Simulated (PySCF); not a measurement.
# C₃H₆N₂: NMR shifts, electronic excitations and K edges in gas and solvents, part 2 of 2

PySCF 2.14.0. Atoms count from 0.

### Step 8. Ultraviolet spectrum: PBE0/def2-SVPD in chloroform

What the job is given:

```
{"job": {"kind": "uv", "xc": "PBE0", "basis": "def2-SVPD", "solvent": "chloroform", "nstates": 6, "ntriplets": 0}, "charge": 0, "multiplicity": 1}
C      1.466225     0.109731    -0.163329
N      0.021388     0.162203    -0.235122
C     -0.708114    -1.077241    -0.070278
C     -0.593740     1.307133     0.041487
N     -1.140284     2.313725     0.253261
H      1.841427    -0.630308    -0.886976
H      1.826510    -0.171531     0.843746
H      1.885027     1.090119    -0.423970
H     -0.600353    -1.495549     0.947814
H     -1.774163    -0.907227    -0.267982
H     -0.336062    -1.819400    -0.793359
```

With the program's defaults for keys left out, this is: TDDFT PBE0/def2-SVPD, vertical, IEF-PCM chloroform (non-equilibrium linear response), core orbitals frozen in the response.

The log of the run:

```text
coarse grid: 9104 points
cycle   1  E = -226.9057057800  dE =  5.199e-01  |g| = 4.618e-01  |ddm| = 4.349e+00
cycle   2  E = -226.7330830308  dE =  1.726e-01  |g| = 9.963e-01  |ddm| = 1.648e+00
cycle   3  E = -226.9559743086  dE = -2.229e-01  |g| = 6.275e-02  |ddm| = 1.144e+00
cycle   4  E = -226.9568306449  dE = -8.563e-04  |g| = 2.826e-02  |ddm| = 1.057e-01
cycle   5  E = -226.9570202997  dE = -1.897e-04  |g| = 7.619e-03  |ddm| = 3.672e-02
cycle   6  E = -226.9570328527  dE = -1.255e-05  |g| = 1.737e-03  |ddm| = 1.016e-02
cycle   7  E = -226.9570334430  dE = -5.902e-07  |g| = 5.287e-04  |ddm| = 2.698e-03
final grid: 87840 points
cycle   8  E = -226.9835454803  dE = -2.093e-05  |g| = 5.963e-03  |ddm| = 6.103e-02
cycle   9  E = -226.9835441076  dE =  1.373e-06  |g| = 6.479e-03  |ddm| = 1.522e-02
cycle  10  E = -226.9835545364  dE = -1.043e-05  |g| = 1.071e-03  |ddm| = 7.259e-03
cycle  11  E = -226.9835547707  dE = -2.343e-07  |g| = 3.312e-04  |ddm| = 1.447e-03
cycle  12  E = -226.9835547921  dE = -2.135e-08  |g| = 1.043e-04  |ddm| = 3.991e-04
cycle  13  E = -226.9835547943  dE = -2.220e-09  |g| = 2.632e-05  |ddm| = 1.206e-04
cycle  14  E = -226.9835547945  dE = -1.498e-10  |g| = 4.996e-06  |ddm| = 4.537e-05
converged SCF energy = -226.9835547945

Static polarisability (au): isotropic 61.572, principal 48.223 56.009 80.483

Singlet excitations
state   eV       nm        f      main configurations
  1   5.8396    212.3   0.00020   H->L+1 0.95
  2   6.3099    196.5   0.03151   H->L 0.96
  3   7.3654    168.3   0.03939   H->L+2 0.92
  4   7.6895    161.2   0.09289   H->L+4 0.81, H-1->L+1 0.13
  5   7.8105    158.7   0.00141   H->L+3 0.95
  6   8.3333    148.8   0.02183   H->L+5 0.97
```

Run time: 29 s. Hardware: 1 thread, shared host.

In short: HOMO -7.06 eV, LUMO 0.58 eV; lowest singlet 5.84 eV.

### Step 9. Excited states and response: PBE0/def2-SVPD in dimethylsulfoxide

Same as in step 8 but for these lines:

```diff
@@ -1,2 +1,2 @@
-{"job": {"kind": "uv", "xc": "PBE0", "basis": "def2-SVPD", "solvent": "chloroform", "nstates": 6, "ntriplets": 0}, "charge": 0, "multiplicity": 1}
+{"job": {"kind": "uv", "xc": "PBE0", "basis": "def2-SVPD", "solvent": "dimethylsulfoxide", "nstates": 6, "ntriplets": 0}, "charge": 0, "multiplicity": 1}
 C      1.466225     0.109731    -0.163329
```

With the program's defaults for keys left out, this is: TDDFT PBE0/def2-SVPD, vertical, IEF-PCM dimethylsulfoxide (non-equilibrium linear response), core orbitals frozen in the response.

The log of the run:

```text
coarse grid: 9104 points
cycle   1  E = -226.9121380201  dE =  5.135e-01  |g| = 4.534e-01  |ddm| = 4.349e+00
cycle   2  E = -226.7599252370  dE =  1.522e-01  |g| = 9.458e-01  |ddm| = 1.618e+00
cycle   3  E = -226.9597760817  dE = -1.999e-01  |g| = 6.189e-02  |ddm| = 1.108e+00
cycle   4  E = -226.9606139811  dE = -8.379e-04  |g| = 2.671e-02  |ddm| = 1.001e-01
cycle   5  E = -226.9607837183  dE = -1.697e-04  |g| = 7.196e-03  |ddm| = 3.550e-02
cycle   6  E = -226.9607949361  dE = -1.122e-05  |g| = 1.704e-03  |ddm| = 9.900e-03
cycle   7  E = -226.9607955170  dE = -5.808e-07  |g| = 4.879e-04  |ddm| = 2.599e-03
final grid: 87840 points
cycle   8  E = -226.9872964382  dE = -2.102e-05  |g| = 5.931e-03  |ddm| = 6.099e-02
cycle   9  E = -226.9872953749  dE =  1.063e-06  |g| = 6.366e-03  |ddm| = 1.532e-02
cycle  10  E = -226.9873054590  dE = -1.008e-05  |g| = 8.876e-04  |ddm| = 7.212e-03
cycle  11  E = -226.9873056207  dE = -1.617e-07  |g| = 2.772e-04  |ddm| = 1.252e-03
cycle  12  E = -226.9873056344  dE = -1.374e-08  |g| = 1.108e-04  |ddm| = 3.619e-04
cycle  13  E = -226.9873056370  dE = -2.556e-09  |g| = 2.769e-05  |ddm| = 1.256e-04
cycle  14  E = -226.9873056372  dE = -1.657e-10  |g| = 4.846e-06  |ddm| = 4.773e-05
converged SCF energy = -226.9873056372

Static polarisability (au): isotropic 66.782, principal 53.014 59.821 87.511

Singlet excitations
state   eV       nm        f      main configurations
  1   5.7856    214.3   0.00017   H->L+1 0.95
  2   6.3560    195.1   0.03010   H->L 0.96
  3   7.4119    167.3   0.06969   H->L+2 0.90
  4   7.7332    160.3   0.08208   H->L+3 0.83, H-1->L+1 0.10
  5   7.9141    156.7   0.00126   H->L+4 0.97
  6   8.4706    146.4   0.01761   H->L+5 0.97
```

Run time: 27 s. Hardware: 1 thread, shared host.

In short: HOMO -7.07 eV, LUMO 0.64 eV; lowest singlet 5.79 eV.

### Step 10. K-edge absorption: BHandHLYP/aug-pcX-1+pcseg-1

Same as in step 9 but for these lines:

```diff
@@ -1,2 +1,2 @@
-{"job": {"kind": "uv", "xc": "PBE0", "basis": "def2-SVPD", "solvent": "dimethylsulfoxide", "nstates": 6, "ntriplets": 0}, "charge": 0, "multiplicity": 1}
+{"job": {"kind": "xas", "xc": "BHandHLYP", "basis": {"default": "aug-pcX-1", "H": "pcseg-1"}}, "charge": 0, "multiplicity": 1}
 C      1.466225     0.109731    -0.163329
```

Level: core-valence-separated TDA BHandHLYP/aug-pcX-1 H:pcseg-1, K edges, non-relativistic, gas phase.

The log of the run:

```text
coarse grid: 9104 points
cycle   1  E = -227.1177599034  dE =  6.767e-01  |g| = 5.366e-01  |ddm| = 3.862e+00
cycle   2  E = -226.9962856318  dE =  1.215e-01  |g| = 9.574e-01  |ddm| = 1.217e+00
cycle   3  E = -227.1924239844  dE = -1.961e-01  |g| = 3.002e-02  |ddm| = 7.597e-01
cycle   4  E = -227.1927712129  dE = -3.472e-04  |g| = 1.360e-02  |ddm| = 9.222e-02
cycle   5  E = -227.1928167390  dE = -4.553e-05  |g| = 5.548e-03  |ddm| = 1.911e-02
cycle   6  E = -227.1928241276  dE = -7.389e-06  |g| = 1.892e-03  |ddm| = 7.096e-03
final grid: 87840 points
cycle   7  E = -227.2300402019  dE = -5.293e-05  |g| = 3.657e-03  |ddm| = 3.082e-02
cycle   8  E = -227.2300391224  dE =  1.079e-06  |g| = 4.266e-03  |ddm| = 5.996e-03
cycle   9  E = -227.2300428919  dE = -3.769e-06  |g| = 9.224e-04  |ddm| = 3.501e-03
cycle  10  E = -227.2300430481  dE = -1.563e-07  |g| = 3.852e-04  |ddm| = 8.621e-04
cycle  11  E = -227.2300430795  dE = -3.142e-08  |g| = 6.422e-05  |ddm| = 3.740e-04
cycle  12  E = -227.2300430812  dE = -1.689e-09  |g| = 2.828e-05  |ddm| = 7.470e-05
cycle  13  E = -227.2300430818  dE = -5.438e-10  |g| = 6.793e-06  |ddm| = 5.984e-05
converged SCF energy = -227.2300430818

C K edge
   eV          f      from atoms
  284.690   0.06530   C3
  285.637   0.07515   C3
  286.544   0.02421   C2 C0
  286.546   0.01668   C0 C2
  287.127   0.02883   C2
  287.127   0.00593   C3
  287.134   0.01199   C0
  287.362   0.00872   C0 C2
  287.365   0.05802   C2 C0
  287.434   0.00144   C0 C2
  287.437   0.07111   C2 C0
  288.331   0.00268   C3
  288.410   0.00115   C2
  288.411   0.00129   C0
  288.584   0.01481   C0
  288.589   0.01148   C2

N K edge
   eV          f      from atoms
  396.844   0.06614   N4
  398.562   0.05573   N4
  400.263   0.00200   N4
  401.360   0.00035   N4
  401.500   0.00007   N4
  401.755   0.00008   N4
  401.823   0.00612   N1
  401.919   0.01134   N1
  402.062   0.00675   N4
  402.219   0.00258   N4
  402.342   0.00337   N4
  402.446   0.00114   N1
```

Wall time 27 s (1 thread, shared host).

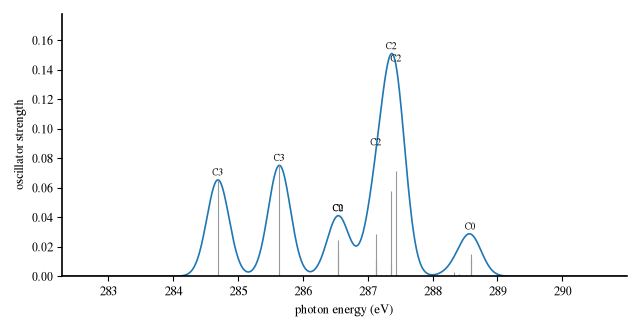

The C K edge. Lines are broadened to a width of 0.40 eV (Gaussian).

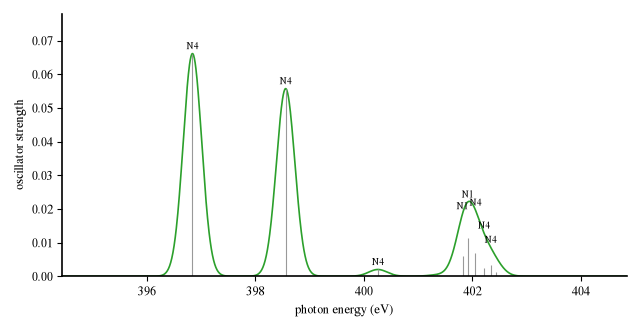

The N K edge. Lines are broadened to a width of 0.40 eV (Gaussian).

### Step 11. Run by run: NMR shifts

Shifts (ppm), means over like atoms, with basis size and wall time:

| run | C3 | C0 | H5 | N4 | N1 | functions | time |
| --- | --- | --- | --- | --- | --- | --- | --- |
| PBE0/pcSseg-1 in chloroform | 127.1 | 40.3 | 2.73 | 235.9 | 39.6 | 115 | 20 s |
| PBE0/pcSseg-1 in dimethylsulfoxide | 129.0 | 40.3 | 2.78 | 230.6 | 41.8 | 115 | 16 s |
| WP04/pcSseg-1 in chloroform | 123.3 | 41.7 | 2.69 | 224.6 | 41.9 | 115 | 17 s |
| wB97X-D/pcSseg-1 in chloroform | 128.4 | 40.6 | 2.72 | 234.1 | 34.8 | 115 | 22 s |

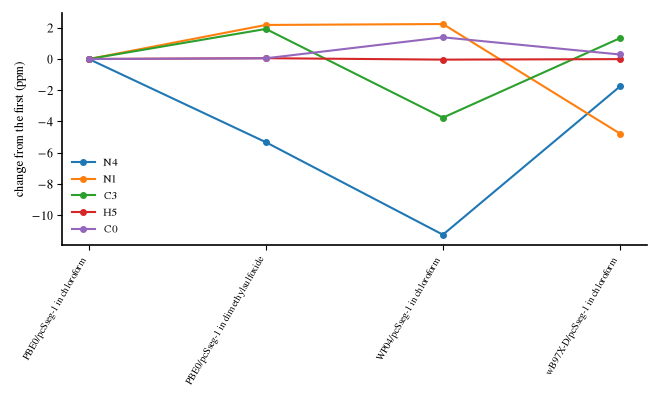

How the tabulated atoms move from run to run.

### Step 12. Run by run: electronic excitations

Excitations and ground-state properties, with basis size and wall time:

| run | lowest singlet (eV) | brightest (eV) | f | gap (eV) | α (Å³) | μ (D) | functions | time |
| --- | --- | --- | --- | --- | --- | --- | --- | --- |
| PBE0/def2-SVPD | 5.95 | 7.61 | 0.061 | 7.34 | 7.51 | 4.98 | 148 | 32 s |
| PBE0/def2-SVPD in chloroform | 5.84 | 7.69 | 0.093 | 7.64 | 9.12 | 6.12 | 148 | 29 s |
| PBE0/def2-SVPD in dimethylsulfoxide | 5.79 | 7.73 | 0.082 | 7.71 | 9.90 | 6.57 | 148 | 27 s |

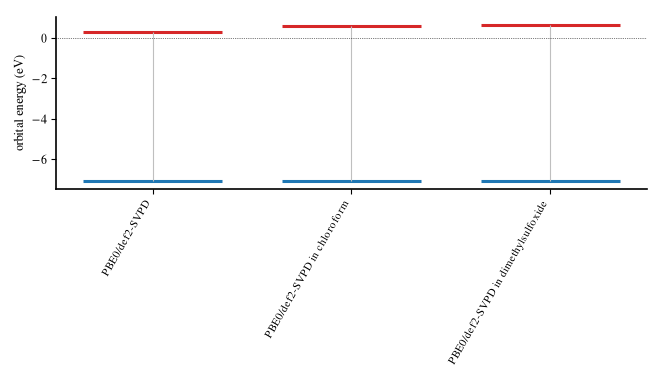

HOMO (blue) and LUMO (red) run by run.

The continuum's effect on the ground state:

| solvent | ε | polarisation energy (Eh) | μ (D) |
| --- | --- | --- | --- |
| chloroform | 4.71 | -0.0118 | 6.12 |
| dimethylsulfoxide | 46.83 | -0.0173 | 6.57 |

### Step 13. What came out

The summary covers parts 1 to 2.

| quantity | value |
| --- | --- |
| point group | Cs |
| rotational constants (main isotopes) | 8.98, 4.21, 2.99 GHz |
| 13C shifts against TMS (PBE0/pcSseg-1, chloroform, means over atoms taken as alike) | 127.1, 40.3 ppm |
| 1H shifts against TMS (PBE0/pcSseg-1, chloroform, means over atoms taken as alike) | 2.73 ppm |
| 15N shifts against NH3 (PBE0/pcSseg-1, chloroform) | 235.9, 39.6 ppm |
| lowest singlet (PBE0/def2-SVPD) | 5.95 eV (209 nm), f = 0.000 |
| brightest single state of those computed | state 5, 7.61 eV, f = 0.061 |
| C K edge | first line 284.69 eV, strongest 285.64 eV (f = 0.075) |
| N K edge | first line 396.84 eV, strongest 396.84 eV (f = 0.066) |
| range of the shift of N4 (PBE0/pcSseg-1 runs) | 230.6 to 235.9 ppm |
| range of the lowest singlet | 5.79 to 5.95 eV |

**Reading.** The optimisation took 8 steps and gained 0.038 eV; among the close pairs (by a distance rule), C3–N4 changed most, from 1.149 to 1.165 Å. No frequency check was run at this level, so the end point may be a saddle. At PBE0/pcSseg-1: The widest tensor belongs to N4: span 391 ppm, with a paramagnetic part of -309 ppm. The lowest singlet, at 5.95 eV, is HOMO→LUMO+1 0.85, HOMO→LUMO+3 0.12 and is dark; of the 6 states computed, the strongest absorption comes from state 5 at 7.61 eV. States above −ε(HOMO) lie where TDDFT describes them poorly and they hang on the basis; the brightest is among them. At the C edge the strongest single line lifts a 1s electron of C3 into several orbitals, led by LUMO+10 (weight 0.49), 0.9 eV above the first line. At the N edge the strongest single line lifts a 1s electron of N4 into several orbitals, led by LUMO+9 (weight 0.66), and it is the first line. Absolute edge energies from this method are off by several eV; spacings are better. At one level, PBE0/pcSseg-1: In ppm, N4 moves most: its shift spreads over 5.3 ppm, from 230.6 (PBE0/pcSseg-1 in dimethylsulfoxide) to 235.9 (PBE0/pcSseg-1 in chloroform). The lowest singlet runs from 5.79 eV (PBE0/def2-SVPD in dimethylsulfoxide) to 5.95 eV (PBE0/def2-SVPD), while the orbital gap spans 7.34 to 7.71 eV. The lowest state need not be the same one in every run. The continuum holds electrostatics alone: no hydrogen bonds to the solvent, and the gas-phase geometry is kept.
